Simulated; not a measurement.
# 1T-PdTe₂ monolayer: electron bands

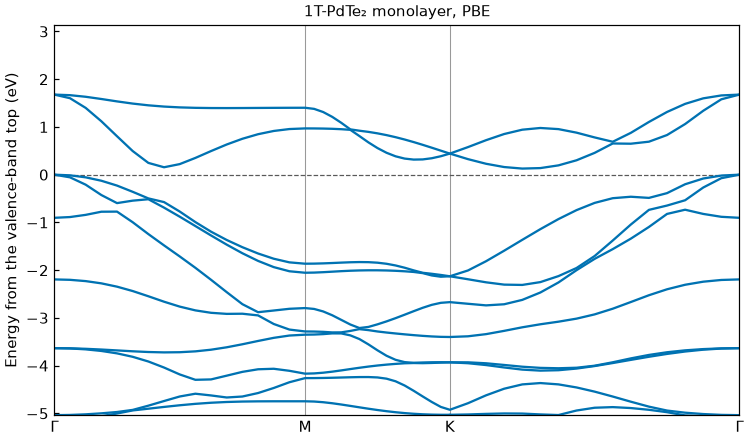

1T-PdTe₂ monolayer, with a = 3.962 Å in the plane. The plot shows bands taken from a PBE calculation by the program (a plane-wave cutoff of 420 eV and 12 × 12 × 1 k-points). Zero is the top of the valence band.

Along this path the valence-band top lies at Γ and the conduction-band bottom between K and Γ (about 25 % of the way from K). That makes an indirect gap of 0.13 eV. Vertical transitions start at 0.73 eV, between Γ and M (about 44 % of the way from Γ). Spin–orbit coupling is left out.

Measured cost: 28 s on 2 threads of Intel Xeon Platinum 8375C at 2.90GHz (Ice Lake), shared host (SCF, bands and DOS, PBE-D3(BJ), Te2Pd, 3 atoms, k-mesh 12×12×1, cutoff 420 eV).
